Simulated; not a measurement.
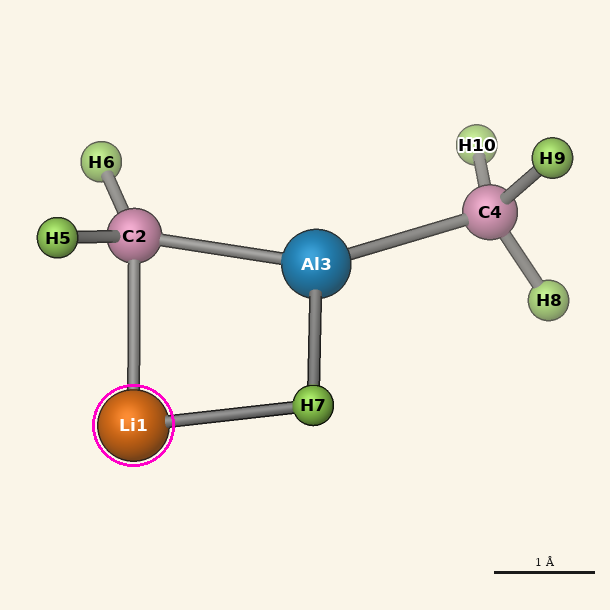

Orthographic view. Atoms fade into the background with distance from the viewer. Computed geometry: PBE-D4/def2-SVP optimisation. No frequency run is at hand to confirm it as a minimum.

> Name the neighbours of the circled atom.

The circled atom is Li1; it is bonded to C2, H7.

> Which atom is farthest from the viewer?

H10, 1.3 Å behind the mean position.

> Of C2 and H6, which is nearer the viewer?

C2; the bond to H6 points away from the viewer, so it looks shorter than its 1.11 Å.

> Which atom is nearest the viewer?

H7, 1.3 Å in front of the mean position.

The run behind this (10 atoms in its input) took 19 s of wall time on 2 threads of Arm Neoverse V2. The host was shared with other jobs. The program was a development build.
